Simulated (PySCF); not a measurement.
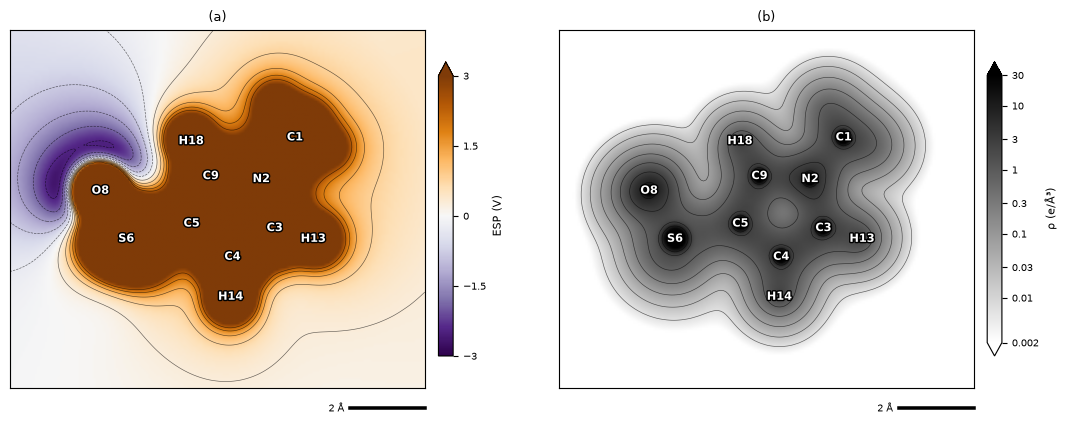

Figure. C₆H₉NOS. (a) electrostatic potential; (b) electron density on the plane of atoms C4, C5 and C9.

Geometry: GFN2-xTB.

Method: PBE0/pcSseg-1, SCF density, gas phase, non-relativistic (PySCF 2.14.0).

```xyz
18

C    -2.8799    0.4757    0.1441
N    -1.5556   -0.0539   -0.0184
C    -1.1730   -0.9520   -0.9650
C     0.1493   -1.2530   -0.7816
C     0.5838   -0.4955    0.3261
S     2.2170   -0.4826    1.0764
C     2.9865    0.5156   -0.2872
O     2.1116    0.4216    2.2248
C    -0.4947    0.2214    0.7773
H    -2.8283    1.4564    0.6155
H    -3.3620    0.5743   -0.8284
H    -3.4895   -0.1807    0.7718
H    -1.8660   -1.3100   -1.7010
H     0.7437   -1.9259   -1.3664
H     2.4716    1.4670   -0.3580
H     2.8987   -0.0447   -1.2105
H     4.0303    0.6742   -0.0363
H    -0.5522    0.8984    1.6052
```

> Describe what can be read from this map.

Atoms in the plane: C, N, S, O and H. C–N (1.35 Å): ρ at the midpoint is about 2.3 e/Å³. C–C (1.37 Å): ρ at the midpoint is about 2.2 e/Å³. S–O (1.47 Å): ρ at the midpoint is about 2.1 e/Å³. C–S (1.80 Å): ρ at the midpoint is about 1.3 e/Å³. C–H (1.07 Å): the density is about 2.1 e/Å³ at the midpoint. Outside the dense part of the molecule the potential is most negative (−2.7 V) near O8.

Run time: the PBE0/pcSseg-1 NMR shielding run behind this (18 atoms in its input) took 73 s of wall time on one thread of Intel Xeon Platinum 8259CL, with a peak memory of 0.88 GiB. The host was shared with other jobs, which can slow a run.
